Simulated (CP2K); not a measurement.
# GFN2-xTB run of C4H7B (SMILES BCC#CC)

Aim: the energy change on altering one bond length of C4H7B at GFN2-xTB, from 2 runs. 

Program for the calculation: CP2K 2026.2.

2 further runs of the same task are left out: 1 that didn't finish, 1 set aside as unsound or not needed.

## Step 1: The structure to begin with

C4H7B: 12 atoms, total charge 0, spin state singlet. As SMILES, `BCC#CC`. The coordinates come from a GFN2-xTB relaxation.

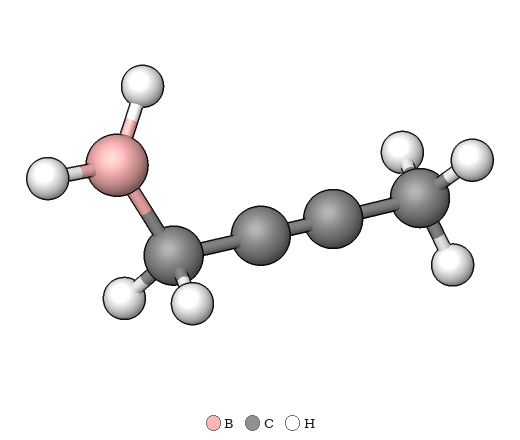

The structure, seen from a chosen angle (boron pink, carbon grey, hydrogen white).

## Step 2: Energy and forces at GFN2-xTB

Input file molecule.xyz:

```xyz
12

B     -1.811550     0.093630     1.662890
C     -0.304620    -0.321400     1.498220
C      0.276210    -0.137800     0.181530
C      0.754540     0.026320    -0.904900
C      1.320780     0.215060    -2.225210
H     -2.303450    -0.008210     2.720670
H     -2.437490     0.492940     0.760310
H     -0.200440    -1.377250     1.779960
H      0.307090     0.223370     2.228270
H      2.355180    -0.129100    -2.245620
H      0.747620    -0.348650    -2.961530
H      1.296120     1.271090    -2.494590
```

Input file mol.inp:

```
&GLOBAL
  PROJECT_NAME mol
  RUN_TYPE ENERGY_FORCE
  PRINT_LEVEL MEDIUM
&END GLOBAL

&FORCE_EVAL
  METHOD QUICKSTEP
  &DFT
    CHARGE 0
    MULTIPLICITY 1
    # Quickstep
    &QS
      METHOD XTB
      EPS_DEFAULT 1.0E-10
      &XTB
        GFN_TYPE TBLITE
        &TBLITE
          METHOD GFN2
        &END TBLITE
        CHECK_ATOMIC_CHARGES F
      &END XTB
    &END QS
    &POISSON
      PERIODIC NONE
      POISSON_SOLVER ANALYTIC
    &END POISSON
    # SCF settings
    &SCF
      SCF_GUESS ATOMIC
      EPS_SCF 1.0E-07
      MAX_SCF 150
      ADDED_MOS 8
      &DIAGONALIZATION
        ALGORITHM STANDARD
      &END DIAGONALIZATION
      &MIXING
        METHOD DIRECT_P_MIXING
        ALPHA 0.4
      &END MIXING
      &SMEAR ON
        METHOD FERMI_DIRAC
        ELECTRONIC_TEMPERATURE [K] 300
      &END SMEAR
    &END SCF
    # extra output
    &PRINT
      &MOMENTS
        PERIODIC F
        REFERENCE COM
        MAX_MOMENT 1
      &END MOMENTS
      &MO ON
        ENERGIES T
        OCCUPATION_NUMBERS T
        NDIGITS 6
        &EACH
          QS_SCF 0
        &END EACH
        ADD_LAST NUMERIC
      &END MO
      &HIRSHFELD OFF
      &END HIRSHFELD
    &END PRINT
  &END DFT
  # atoms, cell and kinds
  &SUBSYS
    &CELL
      ABC [angstrom] 20.8 18.6 21.7
      PERIODIC NONE
    &END CELL
    &TOPOLOGY
      COORD_FILE_NAME molecule.xyz
      COORD_FILE_FORMAT XYZ
      &CENTER_COORDINATES
      &END CENTER_COORDINATES
    &END TOPOLOGY
  &END SUBSYS
  # extra output
  &PRINT
    &FORCES ON
    &END FORCES
  &END PRINT
&END FORCE_EVAL
```

Command:

```console
OMP_NUM_THREADS=1 cp2k.psmp -i mol.inp > mol.out 2>&1
```

Log:

```text
CP2K| version string:                                       CP2K version 2026.2
[...]
 GLOBAL| Method name                                                        CP2K
[...]
 GLOBAL| Run type                                                   ENERGY_FORCE
[...]
                             - Atoms:                                         12
[...]
                             - Spherical basis functions:                     27
[...]
 Number of electrons:                                                         26
[...]
  *** SCF run converged in    21 steps ***
[...]
  Fermi energy:                                                -0.28631494414516
[...]
 TB_DIPOLE| Moment [Debye]          0.20470349      -0.13312286       0.20073659
 TB_DIPOLE| Derivative [a.u.]       0.00000000       0.00000000       0.00000000
[...]
 ENERGY| Total FORCE_EVAL ( QS ) energy [hartree]            -13.286169328499444
 FORCES| Atomic forces [hartree/bohr]
 FORCES|   Atom     x               y               z               |f|
 FORCES|      1 -1.04556842E-04  1.67421216E-04  2.16903007E-04   2.93272759E-04
 FORCES|      2  6.05312864E-05 -3.31032327E-06 -1.21349473E-04   1.35649141E-04
 FORCES|      3  8.77222009E-05  1.29496311E-04  3.14814318E-04   3.51528852E-04
 FORCES|      4 -2.68498940E-04 -2.19924091E-04 -3.43966165E-04   4.88642005E-04
 FORCES|      5  1.27024573E-04  7.63468142E-05  8.73320618E-05   1.72020253E-04
 FORCES|      6  1.37853292E-04 -5.30847523E-05 -3.30989536E-04   3.62457714E-04
 FORCES|      7  4.88041151E-05 -8.50229000E-05  1.54862340E-04   1.83284150E-04
 FORCES|      8  1.53943572E-06  4.78988921E-06  6.25454666E-07   5.06992056E-06
 FORCES|      9 -1.09026157E-04 -1.79723207E-05 -5.37864283E-06   1.10628374E-04
 FORCES|     10  5.67297312E-06 -1.70539582E-05  1.97127835E-05   2.66760932E-05
 FORCES|     11  3.94057507E-06 -1.76886635E-05  1.43248572E-05   2.31001836E-05
 FORCES|     12  8.99348690E-06  3.60027792E-05 -6.89100481E-06   3.77434612E-05
 FORCES| Sum     6.70477400E-17  1.94505870E-16  1.91957995E-16
[...]
```

Wall time 0.3 s (1 thread of Arm Neoverse V1, shared host).

## Step 3: The distorted shape

Input file molecule.xyz:

```xyz
12

B     -1.436011    -0.145940     2.204401
C      0.070919    -0.560970     2.039731
C      0.651749    -0.377370     0.723041
C      1.130079    -0.213250    -0.363389
C      1.696319    -0.024510    -1.683699
H     -1.927911    -0.247780     3.262181
H     -2.437490     0.492940     0.760310
H      0.175099    -1.616820     2.321471
H      0.682629    -0.016200     2.769781
H      2.730719    -0.368670    -1.704109
H      1.123159    -0.588220    -2.420019
H      1.671659     1.031520    -1.953079
```

Input file run.inp:

```
&GLOBAL
  PROJECT_NAME run
  RUN_TYPE ENERGY_FORCE
  PRINT_LEVEL MEDIUM
&END
&FORCE_EVAL
  METHOD QUICKSTEP
  &DFT
    &QS
      METHOD XTB
      EPS_DEFAULT 1.0E-10
      &XTB
        GFN_TYPE TBLITE
        &TBLITE
          METHOD GFN2
        &END
        CHECK_ATOMIC_CHARGES F
      &END
    &END
    &POISSON
      PERIODIC NONE
      POISSON_SOLVER ANALYTIC
    &END
    ! self-consistent field
    &SCF
      SCF_GUESS ATOMIC
      EPS_SCF 1.0E-07
      MAX_SCF 150
      ADDED_MOS 8
      &DIAGONALIZATION
        ALGORITHM STANDARD
      &END
      &MIXING
        METHOD DIRECT_P_MIXING
        ALPHA 0.4
      &END
      &SMEAR ON
        METHOD FERMI_DIRAC
        ELECTRONIC_TEMPERATURE [K] 300
      &END
    &END
    &PRINT
      &MOMENTS
        PERIODIC F
        REFERENCE COM
        MAX_MOMENT 1
      &END
      &MO ON
        ENERGIES T
        OCCUPATION_NUMBERS T
        NDIGITS 6
        &EACH
          QS_SCF 0
        &END
        ADD_LAST NUMERIC
      &END
      &HIRSHFELD OFF
      &END
    &END
  &END
  &SUBSYS
    &CELL
      ABC 21.2 18.6 21.7
      PERIODIC NONE
    &END
    &TOPOLOGY
      COORD_FILE_NAME molecule.xyz
      COORD_FILE_FORMAT XYZ
      &CENTER_COORDINATES
      &END
    &END
  &END
  ! extra output
  &PRINT
    &FORCES ON
    &END
  &END
&END
```

Command:

```console
OMP_NUM_THREADS=1 cp2k.psmp -i run.inp > run.out 2>&1
```

Log:

```text
CP2K| version string:                                       CP2K version 2026.2
[...]
 GLOBAL| Method name                                                        CP2K
[...]
 GLOBAL| Run type                                                   ENERGY_FORCE
[...]
                             - Atoms:                                         12
[...]
                             - Spherical basis functions:                     27
[...]
 Number of electrons:                                                         26
[...]
  *** SCF run converged in    21 steps ***
[...]
  Fermi energy:                                                -0.30116928479805
[...]
 TB_DIPOLE| Moment [Debye]          1.18000024      -0.57385064       0.87109605
 TB_DIPOLE| Derivative [a.u.]       0.00000000       0.00000000       0.00000000
[...]
 ENERGY| Total FORCE_EVAL ( QS ) energy [hartree]            -13.213253824505879
 FORCES| Atomic forces [hartree/bohr]
 FORCES|   Atom     x               y               z               |f|
 FORCES|      1 -2.41173881E-02  1.67359281E-02 -3.98056509E-02   4.94593726E-02
 FORCES|      2 -7.11999027E-03  3.20960623E-03 -5.16867373E-03   9.36541626E-03
 FORCES|      3  1.60565551E-03  1.35199789E-04 -1.36466713E-03   2.11156932E-03
 FORCES|      4 -5.70955280E-05 -3.04136173E-04 -2.96156702E-04   4.28331067E-04
 FORCES|      5  1.04524116E-04  4.42042934E-05  2.26546768E-04   2.53382613E-04
 FORCES|      6 -4.06804109E-03  2.68719562E-03 -6.61680745E-03   8.21900964E-03
 FORCES|      7  3.63402597E-02 -2.32307791E-02  5.25105217E-02   6.79532079E-02
 FORCES|      8 -1.38334225E-03 -3.65970294E-04 -1.96795102E-04   1.44440242E-03
 FORCES|      9 -1.15833331E-03  1.15181439E-03  2.46918704E-04   1.65208393E-03
 FORCES|     10 -1.41958399E-05 -2.26200176E-05  6.10449406E-05   6.66308625E-05
 FORCES|     11 -2.93041131E-05  7.30728259E-05  2.54709571E-04   2.66599577E-04
 FORCES|     12 -1.02748859E-04 -1.13515701E-04  1.49009379E-04   2.13651439E-04
 FORCES| Sum     3.24447500E-17 -1.56802739E-16 -3.26832745E-16
[...]
```

Run time: 0.3 s. Hardware: 1 thread of Arm Neoverse V1, shared host.

## Step 4: Results

Level: GFN2-xTB.

| quantity | value |
| --- | --- |
| first shape: total energy | -13.28617 Eh |
| first shape: dipole moment (from atomic charges alone) | 0.32 D |
| first shape: HOMO energy | -10.16 eV |
| first shape: LUMO energy | -6.90 eV |
| first shape: HOMO–LUMO gap | 3.27 eV |
| first shape: largest force on an atom | 0.025 eV/Å |
| distorted shape: total energy | -13.21325 Eh |
| distorted shape: dipole moment (from atomic charges alone) | 1.57 D |
| distorted shape: HOMO energy | -10.32 eV |
| distorted shape: LUMO energy | -7.30 eV |
| distorted shape: HOMO–LUMO gap | 3.02 eV |
| distorted shape: largest force on an atom | 3.494 eV/Å |
| energy change with the B1–H7 bond stretched from 1.169 to 1.870 Å | 1.984 eV |

**Reading.** One bond (distorted shape) is far stretched, which a spin-restricted single reference describes badly. With the B1–H7 bond stretched from 1.169 to 1.870 Å the energy rises by 1.98 eV (191 kJ/mol). A restricted reference can't describe the breaking bond well at this length. The dipole (first shape) comes from point charges on the atoms alone, without atomic dipoles, so it is partial. The dipole (distorted shape) comes from point charges on the atoms alone, without atomic dipoles, so it is partial.
